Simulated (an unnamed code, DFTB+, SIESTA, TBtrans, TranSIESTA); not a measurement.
# Transport through 1,7-heptanediamine between two Ag chains, part 3 of 5

Aim: how much does the transmission of 1,7-heptanediamine between two Ag chains hang on the level of theory? The current runs along the third cell vector; the first and last atoms are layers of the leads.

SIESTA 5.4.2, TranSIESTA 5.4.2, TBtrans 5.4.2, the unnamed code and DFTB+ 25.1; PBE, numerical atomic orbitals (DZP), PseudoDojo norm-conserving files converted to PSML; other levels are named step by step (the session's first sound run).

So far, transmission at the Fermi level: step 4 (T(E) at 0 V, case PBE, DZP) 5.0e-6. Also open channels of the lead: step 4 1.000.

## Step 6: Self-consistent junction under bias, bias 0.25 V

This step: PBE, numerical atomic orbitals (DZP), PseudoDojo norm-conserving files converted to PSML; open system by non-equilibrium Green functions (TranSIESTA 5.4.2).

The lower lead's level is set to +0.125 eV and the upper one's to -0.125 eV. The run starts from the density of the voltage before, since a large jump in bias often fails to converge.

DEV.fdf

```
SystemLabel DEV
NumberOfAtoms 37
NumberOfSpecies 4
%block ChemicalSpeciesLabel
  1 47 Ag
  2 1 H
  3 7 N
  4 6 C
%endblock ChemicalSpeciesLabel
LatticeConstant 1.0 Ang
%block LatticeVectors
  11.090681 0.000000 0.000000
  0.000000 12.076592 0.000000
  0.000000 0.000000 36.203921
%endblock LatticeVectors
AtomicCoordinatesFormat Ang
%block AtomicCoordinatesAndAtomicSpecies
  5.545340 6.038296 1.330000 1
  5.545340 6.038296 3.990000 1
  5.545340 6.038296 6.650000 1
  5.545340 6.038296 9.310000 1
  5.545340 6.038296 11.970000 1
  6.778488 4.248689 12.294445 2
  5.472885 3.711703 13.111410 2
  6.210537 4.414883 13.124142 3
  7.493629 3.250004 14.299252 2
  7.838702 4.985527 14.302644 2
  7.032924 4.243836 14.315846 4
  6.184202 4.412084 15.574966 4
  5.716254 5.404706 15.577282 2
  5.373071 3.672938 15.578782 2
  7.840681 4.984150 16.838829 2
  7.030514 4.244783 16.838831 4
  7.498026 3.252577 16.838953 2
  5.373927 3.673132 18.101959 2
  6.184176 4.412373 18.101960 4
  5.716746 5.404585 18.101960 2
  7.498025 3.252576 19.364966 2
  7.030512 4.244781 19.365090 4
  7.840678 4.984149 19.365094 2
  5.373069 3.672930 20.625136 2
  5.716246 5.404698 20.626638 2
  6.184198 4.412078 20.628954 4
  7.032919 4.243832 21.888075 4
  7.838698 4.985522 21.901276 2
  7.493623 3.250000 21.904671 2
  6.210531 4.414881 23.079778 3
  5.472876 3.711704 23.092508 2
  6.778481 4.248685 23.909476 2
  5.545340 6.038296 24.233921 1
  5.545340 6.038296 26.893921 1
  5.545340 6.038296 29.553921 1
  5.545340 6.038296 32.213921 1
  5.545340 6.038296 34.873921 1
%endblock AtomicCoordinatesAndAtomicSpecies
XC.Functional GGA
XC.Authors PBE
PAO.BasisSize DZP
PAO.EnergyShift 0.01 Ry
PAO.SplitNorm 0.15
Mesh.Cutoff 300 Ry
ElectronicTemperature 300 K
Spin non-polarized
MaxSCFIterations 120
SCF.MustConverge true
SCF.DM.Tolerance 0.002
SCF.H.Tolerance 0.03 eV
TS.SCF.DM.Tolerance 0.0001
TS.SCF.H.Tolerance 3.675e-04 Ry
SCF.Mixer.Method Pulay
SCF.Mixer.Weight 0.1
SCF.Mixer.History 4
WriteMullikenPop 1
%block kgrid.MonkhorstPack
  1 0 0 0.0
  0 1 0 0.0
  0 0 5 0.0
%endblock kgrid.MonkhorstPack
%block TS.Elecs
  Left
  Right
%endblock TS.Elecs
%block TS.Elec.Left
  HS ELEC.TSHS
  DM-init bulk
  chemical-potential Left
  semi-inf-direction -A3
  electrode-position 1
  bulk true
  Eta 0.0001 eV
  Out-of-core true
  tbt.Out-of-core false
%endblock TS.Elec.Left
%block TS.Elec.Right
  HS ELEC.TSHS
  DM-init bulk
  chemical-potential Right
  semi-inf-direction +A3
  electrode-position end -1
  bulk true
  Eta 0.0001 eV
  Out-of-core true
  tbt.Out-of-core false
%endblock TS.Elec.Right
%block TS.ChemPots
  Left
  Right
%endblock TS.ChemPots
%block TS.ChemPot.Left
  mu V/2
  contour.eq
    begin
      C-Left
      T-Left
    end
%endblock TS.ChemPot.Left
%block TS.Contour.C-Left
  part circle
  from -110.0 eV + V/2 to -10 kT + V/2
  points 40
  method g-legendre
%endblock TS.Contour.C-Left
%block TS.Contour.T-Left
  part tail
  from prev to inf
  points 10
  method g-fermi
%endblock TS.Contour.T-Left
%block TS.ChemPot.Right
  mu -V/2
  contour.eq
    begin
      C-Right
      T-Right
    end
%endblock TS.ChemPot.Right
%block TS.Contour.C-Right
  part circle
  from -110.0 eV - V/2 to -10 kT - V/2
  points 40
  method g-legendre
%endblock TS.Contour.C-Right
%block TS.Contour.T-Right
  part tail
  from prev to inf
  points 10
  method g-fermi
%endblock TS.Contour.T-Right
TS.Elecs.Neglect.Principal true
TS.Contours.Eq.Pole 2.5 eV
%block TS.Contours.nEq
  neq
%endblock TS.Contours.nEq
%block TS.Contour.nEq.neq
  part line
  from -|V|/2 - 5 kT to |V|/2 + 5 kT
  delta 0.02 eV
  method mid-rule
%endblock TS.Contour.nEq.neq
SaveElectrostaticPotential true
DM.UseSaveDM true
SolutionMethod transiesta
TS.Voltage 0.25 eV
TS.SCF.dQ.Converge false
TS.Contours.nEq.Eta 0.005 eV
```

Started as:

```
$ OMP_NUM_THREADS=1 mpirun -n 2 siesta DEV.fdf > dzp.scf0.25.out
```

The log of the run:

```text
[set-up: chosen lines alone; mixer, timer, moment and ruler lines and repeats of a warning are left out throughout]
                           *  WELCOME TO SIESTA  *
reinit: Reading from file DEV.fdf
reinit: System Label: DEV
Semicore shell(s) with  8 electrons included in the valence for Ag
# WARNING: This information might be incomplete!
siesta: System type = chain
initatomlists: Number of atoms, orbitals, and projectors:     37   397   342
redata: Spin configuration                          = none
redata: Mesh Cutoff                                 =   300.0000 Ry
redata: Max. number of SCF Iter                     =      120
Total number of electrons:   246.000000
siesta: k-grid: Number of k-points = 3
ts: Voltage                                         =    0.2500 Volts
ts: Electronic temperature                          =  300.000000 K
ts: Solution method                                 =    BTD
ts:           >> Electrodes <<
ts: >> Left
ts:   Semi-infinite direction for electrode         = negative wrt. E3
ts:   Chemical shift                                =    0.125000 eV
ts:   Electronic temperature                        =  300.000000 K
ts:   Bulk H, S in electrode region                 =    T
ts: >> Right
ts:   Semi-infinite direction for electrode         = positive wrt. E3
ts:   Chemical shift                                =   -0.125000 eV
ts:   Electronic temperature                        =  300.000000 K
ts:   Bulk H, S in electrode region                 =    T
ts:            >> Residual contour <<
ts:    Number of poles                              =   16
ts:    Number of poles                              =   16
ts:          >> Equilibrium contour <<
ts:         >> non-Equilibrium contour <<
 Left principal cell is perfect!
 Right principal cell is perfect!
Attempting to read DM, EDM from TSDE file... Succeeded...
                     *  WELCOME TO TRANSIESTA  *
InitMesh: MESH = 120 x 128 x 384 = 5898240
InitMesh: Mesh cutoff (required, used) =   300.000   310.480 Ry
[...]
transiesta: Charge distribution, target =    246.00000
Total charge                  [Q]  :    245.76443
Device                        [D]  :    131.47088
Left                          [E1] :    56.64804
Left                 / device [C1] :     0.32276
Right                         [E2] :    56.64804
Right                / device [C2] :     0.32276
Other                         [O]  :      0.35196
Excess charge                [dQ]  : -2.35573E-01
ts-q:         D        E1        C1        E2        C2         dQ
ts-q:   131.468    56.648     0.327    56.648     0.320 -0.236E+00
[...]
iscf     Eharris(eV)        E_KS(eV)     FreeEng(eV)     dDmax    Ef(eV) dHmax(eV)
ts-scf:    1   -52539.887165   -52539.961005   -52539.961005  0.042298 -4.034436  0.617037
ts-q:   131.473    56.648     0.324    56.648     0.322 -0.234E+00
ts-scf:    2   -52540.035476   -52540.002094   -52540.002094  0.021356 -4.034436  0.133040
ts-q:   131.471    56.648     0.323    56.648     0.322 -0.235E+00
ts-scf:    3   -52539.995507   -52539.999150   -52539.999150  0.006820 -4.034436  0.015966
ts-q:   131.471    56.648     0.323    56.648     0.322 -0.235E+00
ts-scf:    4   -52539.995765   -52539.997586   -52539.997586  0.000798 -4.034436  0.009195
ts-q:   131.471    56.648     0.323    56.648     0.322 -0.236E+00
ts-scf:    5   -52539.996840   -52539.997278   -52539.997278  0.001261 -4.034436  0.002383
ts-q:   131.471    56.648     0.323    56.648     0.322 -0.235E+00
ts-scf:    6   -52539.999342   -52539.998247   -52539.998247  0.000157 -4.034436  0.001171
ts-q:   131.471    56.648     0.323    56.648     0.322 -0.235E+00
ts-scf:    7   -52539.998402   -52539.998322   -52539.998322  0.000037 -4.034436  0.000761
SCF Convergence by DM+H criterion
max |DM_out - DM_in|         :     0.0000365823
max |H_out - H_in|      (eV) :     0.0007613540
     Q(TS) - Q(dev)          :    -0.2353367657
SCF cycle converged after 7 iterations
[...]
siesta: E_KS(eV) =           -44145.7594
[...]
Max    1.476315    constrained
[...]
Max    1.476315    constrained
[...]
transiesta: Charge distribution, target =    246.00000
Total charge                  [Q]  :    245.76466
Device                        [D]  :    131.47104
Left                          [E1] :    56.64804
Left                 / device [C1] :     0.32311
Right                         [E2] :    56.64804
Right                / device [C2] :     0.32247
Other                         [O]  :      0.35196
Excess charge                [dQ]  : -2.35337E-01
[...]
siesta: Final energy (eV):
siesta:  Band Struct. =   -6867.483582
siesta:       Kinetic =   15981.211264
siesta:       Hartree =   40524.585005
siesta:         Edftu =       0.000000
siesta:       Eso     =       0.000000
siesta:    Ext. field =       0.000000
siesta:         Exch. =   -6660.908218
siesta:         Corr. =    -396.095304
siesta:     Bulk bias =       0.000000
siesta:   Exch.-corr. =   -7057.003523
siesta:  Ion-electron =  -97761.408285
siesta:       Ion-ion =    4166.856124
siesta:       Ekinion =       0.000000
siesta: D3 dispersion =       0.000000
siesta:         Total =  -44145.759414
ts:         E-dN  =      -0.087785
ts:     Band Stru =   -3234.355290
ts:       Kinetic =    7261.346686
ts:      Ion-elec =  -97435.782614
ts:         Total =  -52539.998322
siesta:         Fermi =      -4.034436
[...]
WARNING: BASIS_ENTHALPY and BASIS_HARRIS_ENTHALPY files are deprecated. They will be removed in future releases.
[...]
dhscf: Vacuum level (max, mean) =    0.162362   -0.616173 eV
[...]
Job completed
Job completed
```

Electrostatic, mean over the points within 1.5 Å of the atoms' projections. Table of potential energy less that at 0 V, bias 0.25 V by z:

```
z (Å)  potential energy less that at 0 V, bias 0.25 V (eV)
    0                                                0.125
    2                                                0.121
    4                                                0.117
    6                                                0.115
    8                                                0.112
   10                                                0.108
   12                                               0.0957
   14                                               0.0667
   16                                               0.0328
   18                                              0.00149
   20                                              -0.0298
   22                                              -0.0631
   24                                              -0.0932
   26                                               -0.108
   28                                               -0.112
   30                                               -0.115
   32                                               -0.117
   34                                               -0.121
   36                                               -0.125
```

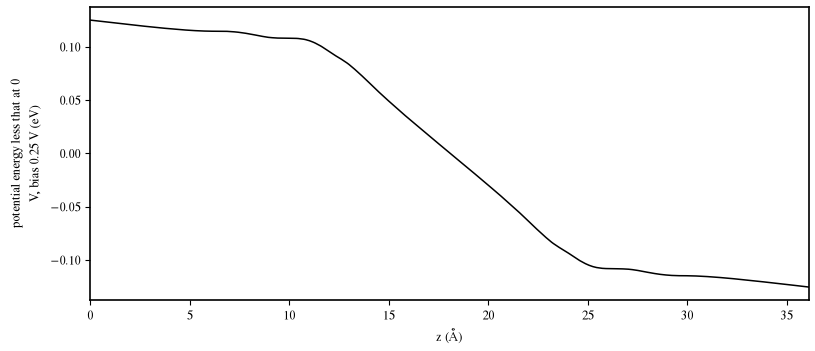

Potential energy less that at 0 V, bias 0.25 V, plotted against z.

The open region is not held to a fixed charge; it ends 0.23 electron under neutrality, which is much: levels can be shifted.

## Step 7: Transmission and current under bias, bias 0.25 V

This step: PBE, numerical atomic orbitals (DZP), PseudoDojo norm-conserving files converted to PSML; open system by non-equilibrium Green functions (TBtrans 5.4.2).

The transmission is formed anew from the Hamiltonian under bias, and the current is its integral weighted by the difference of the leads' Fermi functions.

TBT.fdf

```
TS.Voltage 0.25 eV
%block TBT.k
  1 0 0 0.0
  0 1 0 0.0
  0 0 1 0.0
%endblock TBT.k
%block TBT.Contour.line
  from -2.0125 eV to 2.0125 eV
  delta 0.025 eV
  method mid-rule
%endblock TBT.Contour.line
TBT.T.Bulk true
TBT.DOS.Gf true
TBT.T.Eig 3
TBT.Elecs.Eta 0.0001 eV
TBT.DOS.A true
TBT.Current.Orb true
%include DEV.fdf
```

Started as:

```
$ OMP_NUM_THREADS=1 mpirun -n 2 tbtrans TBT.fdf > dzp.tbt0.25.out
```

The log of the run:

```text
[set-up: chosen lines alone; mixer, timer, moment and ruler lines and repeats of a warning are left out throughout]
                           *  WELCOME TO TBtrans  *
reinit: Reading from file TBT.fdf
reinit: System Label: DEV
tbt: Number of transport k-points = 1
tbt: Electronic temperature (reference)             =  300.0000 K
tbt: Voltage                                        =    0.2500 Volts
tbt:           >> Electrodes <<
tbt: >> Left
tbt:   Chemical shift                               =    0.125000 eV
tbt:   Electronic temperature                       =  300.000000 K
tbt:   Electrode self-energy imaginary Eta          =  0.1000E-03 eV
tbt: >> Right
tbt:   Chemical shift                               =   -0.125000 eV
tbt:   Electronic temperature                       =  300.000000 K
tbt:   Electrode self-energy imaginary Eta          =  0.1000E-03 eV
ts:              >> TBtrans contour <<
 Left principal cell is perfect!
 Right principal cell is perfect!
Region (31): [A]-device
  [ 4 -- 34 ]
  [ 1 -- 3 ]
  [ 4 -- 6 ]
  [ 35 -- 37 ]
  [ 32 -- 34 ]
Region (5): [TRI] device region
tbt: Estimated file size of DEV.TBT.nc: 25.957 MB
[...]
Currents (ensure entire Fermi function window):
Left -> Right, V [V] / I [A]: 0.250000     V / 0.470400E-10 A
Left -> Right, V [V] / P [W]: 0.250000     V / -.623001E-11 W
```

This step gave:

* transmission at the Fermi level: 4.87e-6
* current: 9.41e-11 A, both spins

One spin; bias 0.25 V; set to 0 where a lead has no channel. Transmission against energy, zero at the mean Fermi level:

```
energy (eV)  transmission
    -2.0000        4.6e-6
    -1.7500        1.6e-6
    -1.5000             0
    -1.2500             0
    -1.0000             0
    -0.7500        7.4e-6
    -0.5000        6.5e-6
    -0.2500        5.9e-6
     0.0000        4.9e-6
     0.2500        3.6e-6
     0.5000        2.4e-6
     0.7500        1.5e-6
     1.0000        9.8e-7
     1.2500        6.6e-7
     1.5000        5.6e-7
     1.7500        7.0e-7
     2.0000        1.5e-6
```

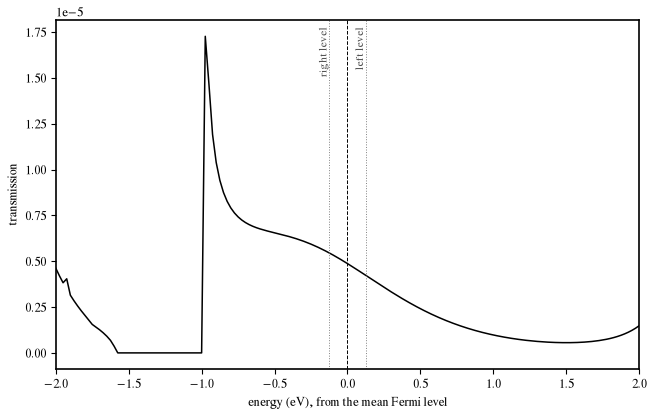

Transmission, plotted against energy.

The current is 94.1 pA for both spins, so I/V is 4.9e-6 G0. TBtrans prints one spin, half of that. By hand: Landauer's sum over the window from -0.125 to 0.125 eV: T at five even points is 5.5e-6, 5.2e-6, 4.9e-6, 4.6e-6, 4.2e-6, Simpson's rule gives a mean of 4.9e-6, and I ≈ 77.48 µS × 4.9e-6 × 0.25 V = 94.2 pA, with sharp Fermi edges.

## Step 8: The open system under bias, bias 0.5 V

This step: PBE, numerical atomic orbitals (DZP), PseudoDojo norm-conserving files converted to PSML; open system by non-equilibrium Green functions (TranSIESTA 5.4.2).

The bias moves on to 0.5 V from the last converged density.

DEV.fdf: that of step 6 with these lines changed.

```diff
@@ -162,3 +162,3 @@
 SolutionMethod transiesta
-TS.Voltage 0.25 eV
+TS.Voltage 0.5 eV
 TS.SCF.dQ.Converge false
```

Started as:

```
$ OMP_NUM_THREADS=1 mpirun -n 2 siesta DEV.fdf > dzp.scf0.5.out
```

The log of the run:

```text
[...]
initatomlists: Number of atoms, orbitals, and projectors:     37   397   342
siesta: k-grid: Number of k-points = 3
ts: Voltage                                         =    0.5000 Volts
Attempting to read DM, EDM from TSDE file... Succeeded...
InitMesh: MESH = 120 x 128 x 384 = 5898240
[...]
iscf     Eharris(eV)        E_KS(eV)     FreeEng(eV)     dDmax    Ef(eV) dHmax(eV)
[...]
ts-scf:    4   -52539.991981   -52539.994090   -52539.994090  0.000895 -4.034436  0.009590
ts-q:   131.471    56.648     0.324    56.648     0.322 -0.235E+00
[...]
ts-q:   131.471    56.648     0.324    56.648     0.322 -0.235E+00
ts-scf:    7   -52539.995255   -52539.995221   -52539.995221  0.000038 -4.034436  0.000803
[...]
SCF Convergence by DM+H criterion
max |DM_out - DM_in|         :     0.0000378928
max |H_out - H_in|      (eV) :     0.0008032610
     Q(TS) - Q(dev)          :    -0.2351479593
SCF cycle converged after 7 iterations
Total charge                  [Q]  :    245.76485
Excess charge                [dQ]  : -2.35148E-01
siesta:         Total =  -44145.756313
siesta:         Fermi =      -4.034436
dhscf: Vacuum level (max, mean) =    0.287365   -0.615997 eV
Job completed
```

Electrostatic, mean over the points within 1.5 Å of the atoms' projections. The potential energy less that at 0 V, bias 0.5 V by z:

```
z (Å)  potential energy less that at 0 V, bias 0.5 V (eV)
    0                                               0.250
    5                                               0.231
   10                                               0.216
   15                                              0.0985
   20                                             -0.0594
   25                                              -0.209
   30                                              -0.230
   35                                              -0.246
```

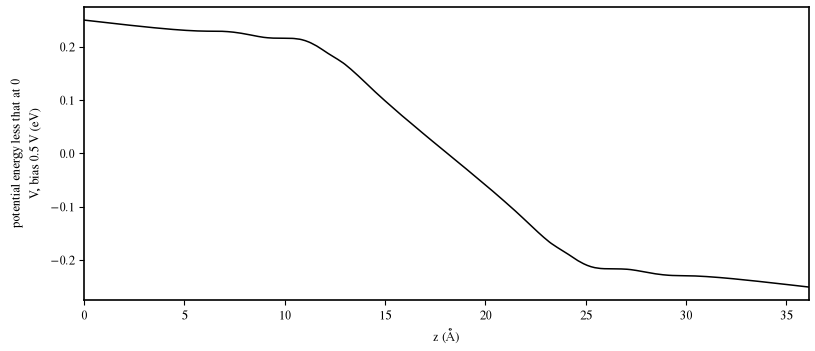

Potential energy less that at 0 V, bias 0.5 V against z.

The open region is not held to a fixed charge; it ends 0.23 electron under neutrality, which is much: levels can be shifted.

## Step 9: Transmission and current under bias, bias 0.5 V

This step: PBE, numerical atomic orbitals (DZP), PseudoDojo norm-conserving files converted to PSML; open system by non-equilibrium Green functions (TBtrans 5.4.2).

TBT.fdf: that of step 7 with these lines changed.

```diff
@@ -1,2 +1,2 @@
-TS.Voltage 0.25 eV
+TS.Voltage 0.5 eV
 %block TBT.k
```

Started as:

```
$ OMP_NUM_THREADS=1 mpirun -n 2 tbtrans TBT.fdf > dzp.tbt0.5.out
```

The log of the run:

```text
[set-up: chosen lines alone; mixer, timer, moment and ruler lines and repeats of a warning are left out throughout]
                           *  WELCOME TO TBtrans  *
reinit: Reading from file TBT.fdf
reinit: System Label: DEV
tbt: Number of transport k-points = 1
tbt: Electronic temperature (reference)             =  300.0000 K
tbt: Voltage                                        =    0.5000 Volts
tbt:           >> Electrodes <<
tbt: >> Left
tbt:   Chemical shift                               =    0.250000 eV
tbt:   Electronic temperature                       =  300.000000 K
[...]
tbt:   Electronic temperature                       =  300.000000 K
tbt:   Electrode self-energy imaginary Eta          =  0.1000E-03 eV
ts:              >> TBtrans contour <<
 Left principal cell is perfect!
 Right principal cell is perfect!
Region (31): [A]-device
  [ 4 -- 34 ]
  [ 1 -- 3 ]
  [ 4 -- 6 ]
  [ 35 -- 37 ]
  [ 32 -- 34 ]
Region (5): [TRI] device region
tbt: Estimated file size of DEV.TBT.nc: 25.957 MB
[...]
Currents (ensure entire Fermi function window):
Left -> Right, V [V] / I [A]: 0.500000     V / 0.890465E-10 A
Left -> Right, V [V] / P [W]: 0.500000     V / -.242434E-10 W
```

Numbers from this step:

```
transmission at the Fermi level : 4.63e-6
current                         : 1.78e-10 A, both spins
```

One spin; bias 0.5 V; set to 0 where a lead has no channel. The transmission by energy, zero at the mean Fermi level:

```
energy (eV)  transmission
     -2.000        4.5e-6
     -1.800        1.7e-6
     -1.600             0
     -1.400             0
     -1.325        2.9e-6
     -1.200             0
     -1.000             0
     -0.850        2.4e-5
     -0.800        1.2e-5
     -0.600        7.0e-6
     -0.400        6.1e-6
     -0.200        5.5e-6
      0.000        4.6e-6
      0.200        3.7e-6
      0.400        2.8e-6
      0.600        2.0e-6
      0.800        1.4e-6
      1.000        9.4e-7
      1.200        6.7e-7
      1.400        5.3e-7
      1.600        5.2e-7
      1.800        7.1e-7
      2.000        1.3e-6
```

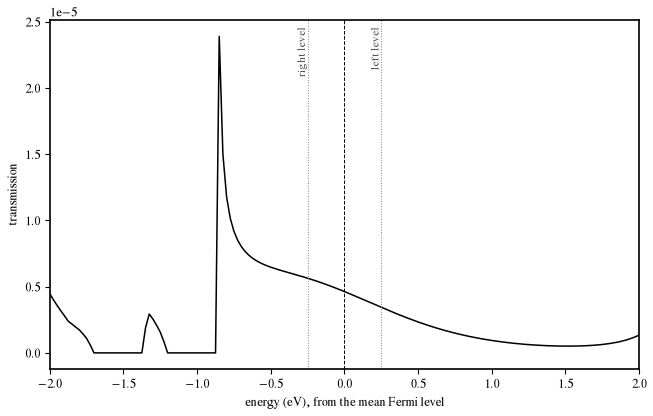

Transmission against energy.

The current is 0.178 nA for both spins, so I/V is 4.6e-6 G0. TBtrans prints one spin, half of that. By hand: Landauer's sum over the window from -0.25 to 0.25 eV: T at five even points is 5.6e-6, 5.2e-6, 4.6e-6, 4.0e-6, 3.4e-6, Simpson's rule gives a mean of 4.6e-6, and I ≈ 77.48 µS × 4.6e-6 × 0.5 V = 0.178 nA, with sharp Fermi edges.

## Step 10: Current against voltage

This step: PBE, numerical atomic orbitals (DZP), PseudoDojo norm-conserving files converted to PSML; open system by non-equilibrium Green functions (SIESTA post-processed).

The currents of all voltages are gathered, beside the estimate that a fixed zero-bias T(E) would give.

Table of current through one cell, both spins by bias:

```
bias (V)  self-consistent (pA)  from the zero-bias transmission (pA)
   0.000                     0                                     0
   0.250                  94.1                                  95.7
   0.500                   178                                   190
```

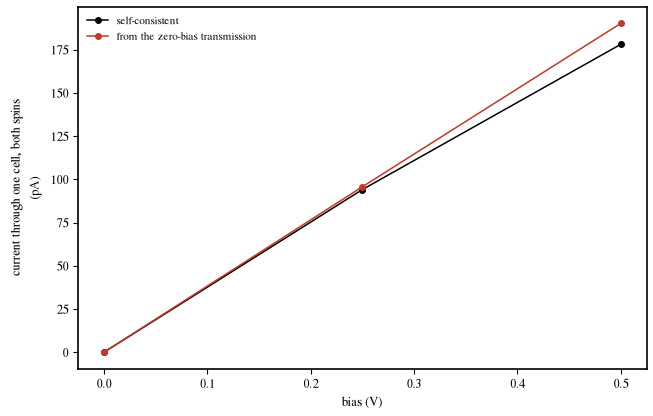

Current through one cell, both spins, plotted against bias.

(Continued in part 4 of 5.)

[Logs are printed without paths, hosts, clocks, repeated set-up lines and the standing remarks that a program may print on its own settings, such as how far it seeks lower states.]

[Hosts, paths, dates, database ids (printed as entryN), source tags and the programs' standing remarks are cut or masked in the printed files.]

[The hand estimate by Mott's formula is printed only where it lies within 25 % of the full integral.]
